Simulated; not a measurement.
# Single-point calculation of Cs

- system: Cs (3 atoms in the cell)
- method: DFT, PBE, plane waves, PAW, no spin polarisation

The structure was built on a prototype by a generator; it need not be a known phase. Figures and captions count atoms from 1; the log counts them from 0 in places.

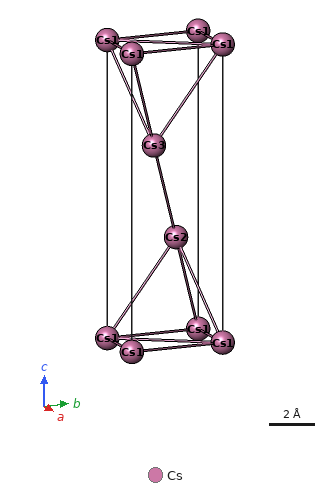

The structure as given in the input (ball-and-stick view of the cell of the calculation, seen slightly off an axis; atoms are numbered from 1 in the order of the input). Near neighbours in the crystal (not all of them lie inside the picture): Cs has 12 Cs at 5.48 to 5.50 Å.

**Input file**
```yaml
crystal:
  lattice:
    - [5.4761060481, 0.0, 0.0]
    - [-2.738053024, 4.7424469515, 0.0]
    - [0.0, 0.0, 13.5112846734]
  atoms:
    - { symbol: Cs, position: [0.0, 0.0, 0.0] }
    - { symbol: Cs, position: [0.3333333333, 0.6666666667, 0.3333333333] }
    - { symbol: Cs, position: [0.6666666667, 0.3333333333, 0.6666666667] }
  symmetry: { detect: false }
basis:
  ecutwfc: "450 eV"
kpoints:
  mp_grid: { grid: [7, 7, 3] }
hamiltonian:
  xc: pbe
scf:
  occupations: { method: gaussian, width: 0.1 }
output:
  forces: true
  eigenvalues: true
  stress: true
```

Run as:
```bash
dft run input.yaml --threads 1 --pin off --max-ram 2560MiB --backend cpu --events-out ev --progress --plain --runs-dir out
```

**What the program printed**
```
Engine: dft, x86_64-unknown-linux-gnu
Pseudopotentials: kind: paw
Pseudopotential: Cs, paw, valence charge 9, recommended cutoff 420 eV (normal), Cs.paw
Functional definition: PBE
  parameter kappa = 0.804
  parameter beta = 0.06672455060314922
  exchange = pbe_x(kappa = kappa, mu = beta*pi^2/3)
  correlation = pbe_c(beta = beta)
Crystal: 3 atoms, lattice volume = 350.890 Å³
Basis set: ecut = 450 eV, 7679 PW (Γ), exchange–correlation on 80×80×192 points (8 copies of the dense FFT grid, shifted against one another)
Bands: 18, of which v1, the nominal top of the filled ones, is band 14 counted from 1 (13 counted from 0)
Symmetry: 1 space group operations
k-points: 74 of 147 (time reversal used)
Non-local potential: Cs, projectors of the file, l = 0: 3, l = 1: 2, l = 2: 2, l = 3: 2
PAW form: soft (Blöchl's): semilocal exchange-correlation on the pseudo side does not see the compensation charge
PAW one-centre angular grid: Cs, 194 points (default); XC on 64 Gauss nodes
Initial density: superposition of atomic densities (neutral atoms: chi_scale 0, normalization atom), corrected by the library's trained network
Initial wavefunctions: pseudopotential atomic-orbital guess
Functional: x = pbe(κ = 0.804, μ = 0.2195149727645171), c = pbe(β = 0.06672455060314922)
SCF iter   1: F=—  HF=-17012.314982 eV  |F-HF|=—  |Δ(HF+E_count)|=         —  Δρ=2.95e-4  dr2=4.12e-4  ethr=1.77e-3  ⟨swp⟩=6.6  Hψ=7269  notcnv=0
preconditioner: auto → Kerker (q_TF=auto, 1.779 Å⁻¹)  [metal: Δε(μ)=0.066 eV  Ē_g=1.490 eV  σ=0.100 eV  W_gap=0.36  n_scr=36 (ndim 8)  ℏωp=3.4 eV  f_vac=0.000  D(μ)=2.51/eV (n_scr^D=4)]
SCF iter   2: F=—  HF=-17012.315207 eV  |F-HF|=—  |Δ(HF+E_count)|=   2.25e-4  Δρ=1.37e-4  dr2=1.04e-4  ethr=1.53e-6  ⟨swp⟩=3.7  Hψ=3834  notcnv=0
SCF iter   3: F=—  HF=-17012.315344 eV  |F-HF|=—  |Δ(HF+E_count)|=   1.38e-4  Δρ=4.32e-5  dr2=1.98e-5  ethr=3.87e-7  ⟨swp⟩=2.0  Hψ=2337  notcnv=0
SCF iter   4: F=—  HF=-17012.315405 eV  |F-HF|=—  |Δ(HF+E_count)|=   6.09e-5  Δρ=2.05e-5  dr2=4.49e-6  ethr=7.33e-8  ⟨swp⟩=2.8  Hψ=2116  notcnv=0
SCF iter   5: F=—  HF=-17012.315407 eV  |F-HF|=—  |Δ(HF+E_count)|=   1.41e-6  Δρ=4.62e-6  dr2=1.66e-7  ethr=1.66e-8  ⟨swp⟩=2.8  Hψ=2359  notcnv=0
SCF iter   6: F=-17012.315407 eV  HF=-17012.315407 eV  |F-HF|=1.47e-8  |Δ(HF+E_count)|=   2.16e-7  Δρ=1.75e-6  dr2=2.31e-8  ethr=3.70e-10  ⟨swp⟩=8.1  Hψ=6674  notcnv=0
SCF 1 converged in 6 iterations: F = -17012.315407 eV  dr2 = 2.31e-8
  greatest PAW one-centre occupation: 0.930 electrons in one spin orbital (limit 2), on the Cs atom at site 0 (counted from 0), in its partial waves of l = 0
```

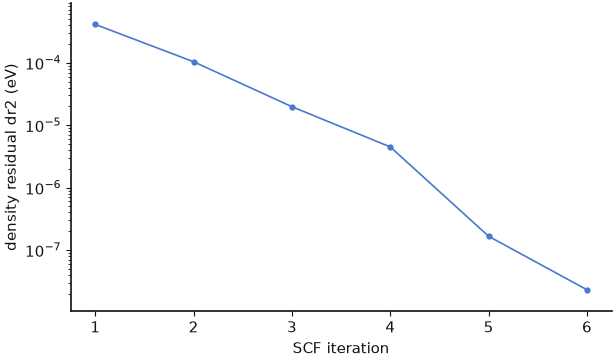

Convergence of the self-consistent field: density residual dr2 against the SCF iteration. The residual falls at every step.

```
SCF converged after 6 iterations
Free energy (F): -17012.315407 eV
Harris-Foulkes:  -17012.315407 eV  (|F-HF|=1.47e-8)
Internal energy: -17012.302880 eV  (E = F + TS)
E sigma→0 (E₀):  -17012.309144 eV
Entropy (-TS):   -0.012527 eV (-4.176 meV/atom)
Fermi energy:    2.150934 eV
--- Per-component energies (eV) ---
  E_band       = -278.568072
  E_kinetic    = 422.096964
  E_local      = -1190.577769  (includes V_loc(G=0)·N_el)
  E_nonlocal   = 90.657431
  E_hartree    = 417.611798
  E_xc         = -518.540491
  E_vxc        = -373.503707  (∫ρ·V_xc dr)
  E_paw        = -15200.278942  (= ΣΔE_a)
  E_vpaw       = -62.466001  (= ΣTr[D̂ρ^β])
  E_aug_tail   = -0.000004  (compensation charges beyond the density's cutoff)
  E_ewald      = -1033.271866
  E_smearing   = -0.012527  (= −TS)
  E_closure    = -0.000000  (closes the sum)
  Σ components = -17012.315407   (vs F -17012.315407, Δ=0.00e0)
--- Forces (eV/Å), atoms counted from 1 ---
  atom   1  Cs     0.00000000     0.00000001     0.00000076
  atom   2  Cs     0.00000001    -0.00000001    -0.00000025
  atom   3  Cs    -0.00000000    -0.00000003    -0.00000051
  max |Σ_I F_I| component: 3.86e-8 eV/Å
--- Stress (GPa, compression-positive) ---
       -0.002407      -0.000000      -0.000000
       -0.000000      -0.002407      -0.000000
       -0.000000      -0.000000       0.013248
  P = ⅓ Tr σ = 0.0028 GPa (0.028 kbar)
--- Band table (eV; the first three rows and the last of 74) ---
  k-point 0: bands = ["-21.7027", "-21.6987", "-21.6987", "-8.5476", "-8.5476", "-8.4641", "-8.4641", "-8.4641", "-8.4641", "-8.4526", "-8.4515", "-8.4515", "0.4952", "1.4894", "1.4894", "3.4029", "3.4029", "4.5667"]
  k-point 1: bands = ["-21.7021", "-21.7005", "-21.6975", "-8.5746", "-8.5055", "-8.4678", "-8.4678", "-8.4677", "-8.4584", "-8.4584", "-8.4534", "-8.4534", "0.6203", "0.9744", "2.0082", "2.9790", "3.8742", "4.3319"]
  k-point 2: bands = ["-21.7018", "-21.6981", "-21.6981", "-8.5455", "-8.5442", "-8.4840", "-8.4752", "-8.4729", "-8.4727", "-8.4644", "-8.4560", "-8.4554", "0.6810", "1.6528", "1.6560", "3.3977", "3.4330", "4.1613"]
  k-point 73: bands = ["-21.6978", "-21.6967", "-21.6956", "-8.5529", "-8.5505", "-8.5410", "-8.5319", "-8.4937", "-8.4909", "-8.4869", "-8.4799", "-8.4680", "1.7357", "2.0080", "2.8571", "3.1416", "3.3497", "3.3638"]
```

**Summary**

- outcome: converged
- space group (tolerance 0.01 Å): R-3m (166)
- electrons treated: 27
- free energy: −17012.3154 eV
- Fermi energy: 2.151 eV
- gap on the k-point mesh: none (metallic)
- pressure: 0.00 GPa
- largest force (length of the vector): under 0.001 eV/Å
- hardware: 1 thread of AMD EPYC (Zen 5), 176 GiB of memory available, shared host
- wall time: 16 s
- peak memory: 0.81 GiB

**Notes**

Settings chosen away from the usual ones: kpoints.mp_grid.grid set to [7, 7, 3] (from [9, 9, 4]); basis.ecutwfc set to 450 eV (from 420); crystal.symmetry set to {"detect": false}. These settings are looser than, or depart from, a standard set-up, so the numbers are not reference values for this system.
